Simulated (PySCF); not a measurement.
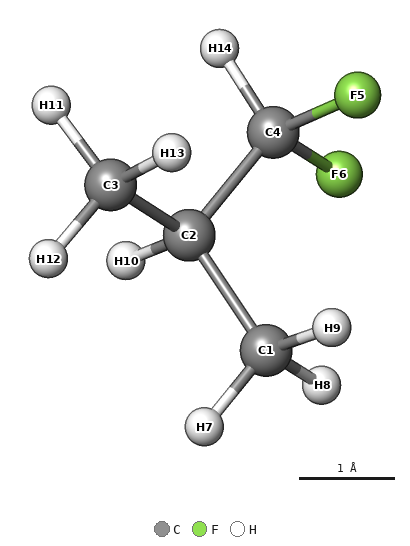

Figure 1. The structure as given in the input (ball-and-stick view, seen at a tilt; atoms are numbered from 1 in the order of the input). Bond lengths as drawn: C–C 1.52 Å, C–F 1.35 to 1.36 Å and C–H 1.10 to 1.11 Å.

# C4H8F2: one change and its effect

System: C4H8F2 (1,1-difluoro-2-methylpropane).
Method of run A: GIAO PBE0/6-31G* NMR shielding, non-relativistic, gas phase (PySCF 2.14.0).

The geometry comes from this level: PBE0-D3(BJ)/def2-SVP. Text and figures count atoms from 1; the logs count them from 0 in places.

### Input file, run A
```
{"job": {"kind": "nmr", "xc": "PBE0", "basis": "6-31G*", "pop": true}, "charge": 0, "multiplicity": 1}
C      1.436941     0.116024     0.180245
C      0.045696    -0.153154    -0.378890
C     -0.690111    -1.246244     0.385792
C     -0.782143     1.115601    -0.401220
F     -0.940416     1.602855     0.855379
F     -0.167697     2.076523    -1.130083
H      2.051945    -0.794725     0.140382
H      1.947758     0.903508    -0.391348
H      1.375756     0.442447     1.229429
H      0.137218    -0.457253    -1.436719
H     -1.669446    -1.473421    -0.064193
H     -0.102710    -2.175867     0.395472
H     -0.859516    -0.940986     1.429651
H     -1.789258     0.956247    -0.828615
```

The first line tells a small driver script what to run in PySCF; the rest is the geometry in Å.

Launched with:
```bash
OMP_NUM_THREADS=1 python <driver script> task.json out
```

Hardware: 1 CPU thread, shared host.

### Output (run A)
```
coarse grid: 11480 points
cycle   1  E = -356.4730311465  dE =  5.409e-01  |g| = 7.178e-01  |ddm| = 3.122e+00
cycle   2  E = -356.4082078127  dE =  6.482e-02  |g| = 9.687e-01  |ddm| = 1.128e+00
cycle   3  E = -356.5679585536  dE = -1.598e-01  |g| = 6.114e-02  |ddm| = 6.537e-01
cycle   4  E = -356.5686608256  dE = -7.023e-04  |g| = 2.667e-02  |ddm| = 7.395e-02
cycle   5  E = -356.5688314363  dE = -1.706e-04  |g| = 3.900e-03  |ddm| = 2.742e-02
cycle   6  E = -356.5688347255  dE = -3.289e-06  |g| = 1.119e-03  |ddm| = 4.596e-03
final grid: 111016 points
cycle   7  E = -356.5460923490  dE = -2.564e-05  |g| = 9.009e-03  |ddm| = 1.981e-02
cycle   8  E = -356.5460812382  dE =  1.111e-05  |g| = 1.198e-02  |ddm| = 1.769e-02
cycle   9  E = -356.5461105550  dE = -2.932e-05  |g| = 7.610e-04  |ddm| = 9.575e-03
cycle  10  E = -356.5461106697  dE = -1.147e-07  |g| = 1.872e-04  |ddm| = 6.915e-04
cycle  11  E = -356.5461106763  dE = -6.567e-09  |g| = 3.241e-05  |ddm| = 1.435e-04
cycle  12  E = -356.5461106765  dE = -2.221e-10  |g| = 1.193e-05  |ddm| = 3.869e-05
converged SCF energy = -356.5461106765

GIAO shielding tensors (ppm)
atom      isotropic    diamagn.    paramagn.     s11        s22        s33       span
  0 C      180.570     247.772     -67.202    171.469    175.472    194.770     23.300
  1 C      161.749     242.921     -81.172    153.411    160.550    171.288     17.877
  2 C      176.790     248.174     -71.385    165.074    171.022    194.273     29.199
  3 C       79.384     238.499    -159.114     60.695     85.224     92.234     31.539
  4 F      346.201     472.865    -126.664    255.301    359.139    424.164    168.862
  5 F      329.130     471.351    -142.221    235.053    346.739    405.598    170.545
  6 H       31.288      29.880       1.408     27.026     29.456     37.382     10.356
  7 H       30.566      29.570       0.996     25.523     29.325     36.849     11.327
  8 H       30.933      30.031       0.902     27.150     29.554     36.095      8.945
  9 H       30.254      30.062       0.192     26.840     28.696     35.227      8.388
 10 H       31.026      29.697       1.329     26.921     28.478     37.678     10.757
 11 H       31.054      29.832       1.222     26.834     29.305     37.024     10.190
 12 H       30.988      29.961       1.027     27.218     29.864     35.881      8.664
 13 H       26.244      27.562      -1.318     23.647     25.203     29.883      6.236
```

For run B the input was changed thus:
```diff
-"basis": "6-31G*"
+"basis": "pcSseg-2"
```

Predict how the results change.

The total energy of run B is 97.2 kcal/mol lower, which measures the change of settings and not a stability. The HOMO goes from −8.82 to −9.18 eV. The LUMO goes from 2.67 to 0.52 eV. The dipole moment goes from 1.86 to 2.16 D. Of all shieldings, the largest change is that of C4, by −20.6 ppm. The number of SCF iterations is the same. The basis functions go from 100 to 328.

### Output (run B)
```
coarse grid: 11480 points
cycle   1  E = -356.6104866760  dE =  5.335e-01  |g| = 7.185e-01  |ddm| = 2.311e+00
cycle   2  E = -356.5400453981  dE =  7.044e-02  |g| = 1.005e+00  |ddm| = 8.486e-01
cycle   3  E = -356.6993977882  dE = -1.594e-01  |g| = 6.723e-02  |ddm| = 4.925e-01
cycle   4  E = -356.7000428282  dE = -6.450e-04  |g| = 3.377e-02  |ddm| = 5.714e-02
cycle   5  E = -356.7002929353  dE = -2.501e-04  |g| = 5.330e-03  |ddm| = 2.504e-02
cycle   6  E = -356.7002986396  dE = -5.704e-06  |g| = 1.167e-03  |ddm| = 4.407e-03
final grid: 111016 points
cycle   7  E = -356.7010435133  dE = -1.189e-04  |g| = 7.810e-03  |ddm| = 5.278e-02
cycle   8  E = -356.7010355075  dE =  8.006e-06  |g| = 1.014e-02  |ddm| = 1.156e-02
cycle   9  E = -356.7010575056  dE = -2.200e-05  |g| = 9.041e-04  |ddm| = 6.504e-03
cycle  10  E = -356.7010576057  dE = -1.002e-07  |g| = 3.976e-04  |ddm| = 6.895e-04
cycle  11  E = -356.7010576309  dE = -2.517e-08  |g| = 5.613e-05  |ddm| = 2.334e-04
cycle  12  E = -356.7010576315  dE = -5.725e-10  |g| = 2.035e-05  |ddm| = 5.087e-05
converged SCF energy = -356.7010576315

GIAO shielding tensors (ppm)
atom      isotropic    diamagn.    paramagn.     s11        s22        s33       span
  0 C      170.830     242.998     -72.168    161.072    164.054    187.363     26.291
  1 C      147.011     244.572     -97.561    138.698    144.522    157.813     19.115
  2 C      165.790     243.378     -77.588    152.406    158.722    186.241     33.836
  3 C       58.808     237.817    -179.009     38.464     65.922     72.039     33.575
  4 F      328.216     469.352    -141.136    222.263    343.827    418.557    196.294
  5 F      309.026     467.195    -158.169    198.490    329.604    398.986    200.496
  6 H       30.583      29.712       0.872     26.259     28.442     37.049     10.790
  7 H       29.836      29.428       0.408     24.751     28.463     36.294     11.543
  8 H       30.309      30.258       0.051     26.483     28.818     35.625      9.142
  9 H       29.462      31.292      -1.830     26.016     27.667     34.704      8.688
 10 H       30.255      29.845       0.410     26.044     27.482     37.237     11.193
 11 H       30.306      29.727       0.580     25.981     28.300     36.638     10.656
 12 H       30.303      30.465      -0.162     26.482     29.076     35.352      8.870
 13 H       25.600      28.925      -3.324     23.149     24.711     28.941      5.792
```

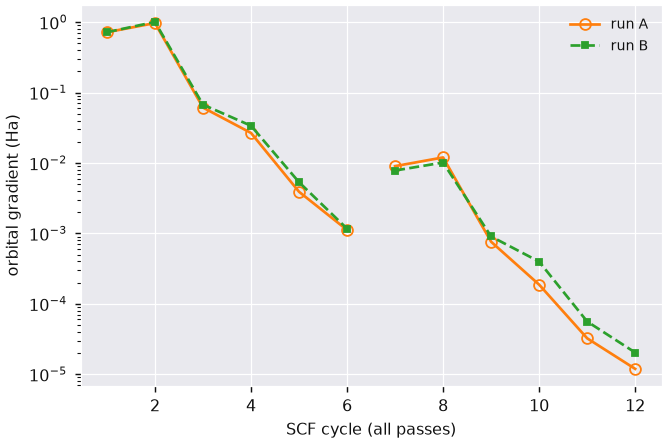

Figure 2. Convergence of the two runs: orbital gradient against the SCF cycle. A break in a curve parts two SCF passes (coarse and final grid). Run A takes 12 cycles in all, and run B takes 12.

### The two runs side by side

```csv
quantity,run A,run B
outcome,converged,converged
total energy (hartree),−356.546111,−356.701058
HOMO (eV),−8.82,−9.18
LUMO (eV),2.67,0.52
dipole moment (D),1.86,2.16
shielding of C1 (ppm),180.6,170.8
shielding of C2 (ppm),161.7,147.0
shielding of C3 (ppm),176.8,165.8
shielding of C4 (ppm),79.4,58.8
shielding of F5 (ppm),346.2,328.2
shielding of F6 (ppm),329.1,309.0
shielding of H10 (ppm),30.3,29.5
SCF iterations,12,12
basis functions,100,328
wall time (shared host),7.1 s,46 s
```

Hardware used for the timed runs behind this: one thread of Arm Neoverse V2. The machines were shared with other jobs.
